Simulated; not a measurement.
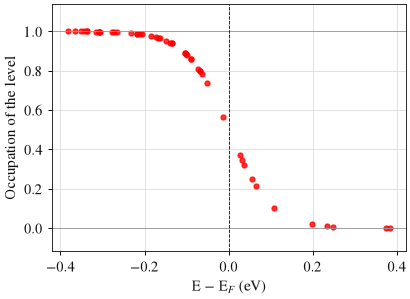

Occupations of the one-electron levels of the k mesh against their energy, from a run on CuPd, space group P6_3/mmc, 4 atoms in the cell, with the program.

**Which smearing scheme was used (Fermi-Dirac, Gaussian, Methfessel-Paxton or cold), and about what width?**

Fermi-Dirac smearing with a width of 0.05 eV. The occupations stay between 0 and 1 and have long exponential tails; the slope at the Fermi level is 1/(4 × width).

Time and hardware: the run behind this (4 atoms in its input) took 4.4 s (wall time) on one thread of AMD EPYC 7R43 (Zen 3). The host was shared, and the program was a development build.
